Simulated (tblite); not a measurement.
**C3H7N (allylamine) at GFN1-xTB**

What is the energy difference between two shapes of C3H7N (allylamine) at GFN1-xTB? 

The calculation is run with tblite 0.8.0.

18 further runs of the same task are left out: 18 set aside as unsound or not needed.

**1. The system as given**

C3H7N has 11 atoms, charge 0, and is taken as a singlet. SMILES: `C=CCN`. The shape was relaxed beforehand at GFN1-xTB. This is one conformer, not always the lowest.

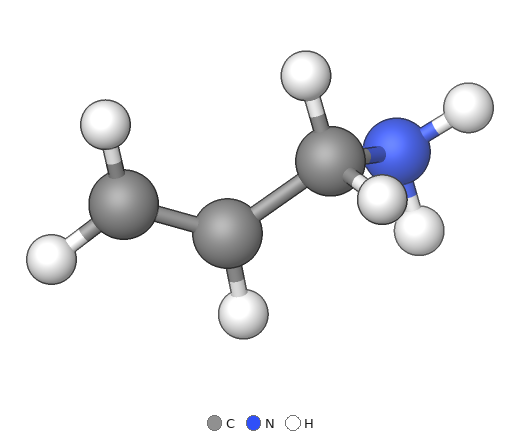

The structure, seen from a chosen angle (carbon grey, nitrogen blue, hydrogen white).

**2. The harmonic vibrations at GFN1-xTB**

molecule.xyz

```xyz
11
start geometry
C     -1.462509     1.150117     0.094777
C     -0.790795     0.010781     0.103029
C      0.699485    -0.084920     0.258232
N      1.260179    -0.964607    -0.769510
H     -2.539616     1.180680    -0.002650
H     -0.972139     2.110985     0.190100
H     -1.307950    -0.940294     0.003020
H      0.930489    -0.473941     1.265307
H      1.162379     0.902617     0.159668
H      2.254123    -1.067736    -0.595184
H      0.831654    -1.880682    -0.686389
```

script.py

```python
import json
import numpy as np
from tblite.interface import Calculator
from tblite.interface import symbols_to_numbers
from ase.data import atomic_masses

symbols = list(map(str, np.loadtxt("molecule.xyz", skiprows=2, usecols=0, dtype=str, ndmin=1)))
numbers = np.array(symbols_to_numbers(symbols))
positions = np.loadtxt("molecule.xyz", skiprows=2, usecols=(1, 2, 3), ndmin=2) / 0.5291772

calculator = Calculator("GFN1-xTB", numbers, positions, charge=0, uhf=0)
calculator.set("verbosity", 0)
calculator.set("accuracy", 0.01)
result = calculator.singlepoint()
h = 0.005  # bohr
n = positions.size
H, D = np.zeros((n, n)), np.zeros((n, 3))
for a in range(n):
    g, d = [], []
    for sign in (1, -1):
        x = positions.ravel().copy()
        x[a] += sign * h
        calculator.update(x.reshape(-1, 3))
        y = calculator.singlepoint()
        g.append(y.get('gradient').ravel())
        d.append(y.get('dipole'))
    H[a], D[a] = (g[0] - g[1]) / (2 * h), (d[0] - d[1]) / (2 * h)
mass = np.repeat(atomic_masses[numbers], 3)
H = (H + H.T) / 2 / np.sqrt(np.outer(mass, mass))
# project out translations and rotations
com = positions - atomic_masses[numbers] @ positions / atomic_masses[numbers].sum()
T = [np.tile(v, len(numbers)) for v in np.eye(3)] + [np.cross(com, v).ravel() for v in np.eye(3)]
U, sv, _ = np.linalg.svd((np.array(T) * np.sqrt(mass)).T)
Q = U[:, (sv > 1e-3 * sv.max()).sum():]
w, V = np.linalg.eigh(Q.T @ H @ Q)
freq = np.sign(w) * np.sqrt(np.abs(w)) * 5140.487
inten = (((Q @ V).T / np.sqrt(mass)) @ D) ** 2
inten = inten.sum(axis=1) * 974.88
print(f"E = {result.get('energy'):.8f} Eh, max gradient {np.abs(result.get('gradient')).max():.2e} Eh/bohr")
print("mode   frequency/cm^-1   IR/(km/mol)")
for i, (v, s) in enumerate(zip(freq, inten), 1):
    print(f"{i:4d} {v:14.2f} {s:14.3f}")
zpe = freq[freq > 0].sum() / 2 / 219474.63
print(f"imaginary modes: {(freq < -10).sum()}, zero-point energy {zpe:.6f} Eh = {zpe * 27.211386:.4f} eV")
out = {k: np.asarray(result.get(k)).tolist() for k in ("energy", "gradient", "charges", "dipole", "orbital-energies", "orbital-occupations")}
out.update(symbols=symbols, positions=(positions * 0.529177210903).tolist(), frequencies=freq.tolist(), intensities=inten.tolist(), zpe=zpe)
json.dump(out, open("results.json", "w"))
```

Command:

```console
$ python script.py
```

The program printed:

```text
E = -13.28391478 Eh, max gradient 2.89e-05 Eh/bohr
mode   frequency/cm^-1   IR/(km/mol)
   1          66.23          3.639
   2         190.77         75.342
   3         313.31          7.251
   4         416.35          1.286
   5         612.66          2.146
   6         858.72        143.058
   7         881.17          7.854
   8         897.53          2.484
   9         996.83         18.662
  10        1007.82         76.220
  11        1046.06         28.810
  12        1090.20         24.953
  13        1199.36          1.027
  14        1243.14         30.133
  15        1278.32          0.918
  16        1349.86          2.780
  17        1406.75          3.137
  18        1461.54          3.056
  19        1565.98         83.097
  20        1718.96         16.130
  21        2900.58         47.433
  22        3018.22         21.980
  23        3080.00         21.848
  24        3105.02          6.491
  25        3148.66         19.175
  26        3420.41          7.195
  27        3496.34          2.570
imaginary modes: 0, zero-point energy 0.095161 Eh = 2.5895 eV
```

Wall time 1.7 s (1 thread of Intel Xeon at 2.50GHz (Skylake/Cascade Lake), shared host).

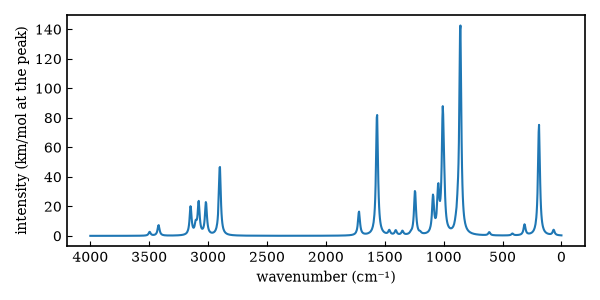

Harmonic infrared spectrum, unscaled, lines broadened by 10 cm⁻¹.

**3. The distorted shape: energy and gradient at GFN1-xTB**

run.py

```python
import json
import numpy as np
from ase import Atoms
from ase.units import Bohr
from tblite.ase import TBLite
from ase.units import kJ, mol as mol_
from ase.units import Debye

atoms = Atoms(["C", "C", "C", "N", "H", "H", "H", "H", "H", "H", "H"], positions=Bohr * np.array([
    [-1.725934, 2.148997, 0.206645],
    [-0.462463, -0.005669, 0.348375],
    [2.335843, -0.226578, 0.624086],
    [3.402783, -1.771051, -1.397165],
    [-4.788188, 2.210791, -0.034015],
    [-0.758583, 3.957653, 0.247085],
    [-1.499545, -1.784090, 0.291683],
    [2.746859, -0.972264, 2.527985],
    [3.180173, 1.657290, 0.524308],
    [5.281548, -2.010480, -1.123722],
    [2.618735, -3.518292, -1.374489],
]))
start = atoms.get_positions()

atoms.calc = TBLite(
    method="GFN1-xTB",
    multiplicity=1,
    accuracy=0.1,
    spin_polarization=1.0,
    verbosity=0,
)
print(f"Potential energy: {atoms.get_potential_energy() / (kJ / mol_):.6f} kJ/mol")
print(f"Dipole: {np.linalg.norm(atoms.get_dipole_moment()) / Debye:.4f} D")
print("Charges:", np.round(atoms.get_charges(), 4))
print("Forces (eV/angstrom):")
for a, F in zip(atoms, atoms.get_forces()):
    print(f"{a.symbol:<2} {F[0]:11.6f} {F[1]:11.6f} {F[2]:11.6f}")
json.dump(dict(energy=atoms.get_potential_energy(), forces=atoms.get_forces().tolist(), dipole=atoms.get_dipole_moment().tolist(), charges=atoms.get_charges().tolist(),
               symbols=atoms.get_chemical_symbols(), start=start.tolist(), final=atoms.positions.tolist()), open("results.json", "w"))
```

Command:

```console
$ python run.py
```

The program printed:

```text
Potential energy: -34672.350973 kJ/mol
Dipole: 2.3930 D
Charges: [-0.0572 -0.0264  0.1023 -0.4875 -0.01    0.0288  0.026   0.0154  0.0226
  0.194   0.192 ]
Forces (eV/angstrom):
C    -3.439399   -0.199314   -0.291860
C    -1.334987    0.056733   -0.135331
C     0.256648    0.357788    0.124080
N    -0.027852   -0.161640   -0.050131
H     4.857152   -0.059199    0.384656
H    -0.563227    0.007112   -0.030273
H     0.145841   -0.024542   -0.001427
H     0.056729   -0.196560   -0.083913
H     0.127808    0.071990   -0.059254
H     0.070672    0.151183    0.102213
H    -0.149386   -0.003551    0.041240
```

Run time: 0.52 s. Hardware: 1 thread of Intel Xeon at 2.50GHz (Skylake/Cascade Lake), shared host.

**4. Summary of results**

Level: GFN1-xTB.

| quantity | value |
| --- | --- |
| first shape: total energy | -13.28391 Eh |
| first shape: dipole moment | 2.13 D |
| first shape: HOMO energy | -10.95 eV |
| first shape: LUMO energy | -6.46 eV |
| first shape: HOMO–LUMO gap | 4.48 eV |
| first shape: largest force on an atom | 0.002 eV/Å |
| first shape: lowest harmonic wavenumber | 66 cm⁻¹ |
| first shape: highest harmonic wavenumber | 3496 cm⁻¹ |
| first shape: zero-point energy | 249.8 kJ/mol |
| distorted shape: total energy | -13.20600 Eh |
| distorted shape: dipole moment | 2.39 D |
| distorted shape: largest force on an atom | 4.873 eV/Å |
| energy change with the atoms displaced | 2.120 eV |

With the atoms displaced the energy rises by 2.12 eV (49 kcal/mol). All 27 modes (first shape) are real, so the shape is a minimum at this level. Mulliken charges (distorted shape) run from -0.49 on N4 to +0.19 on H10.
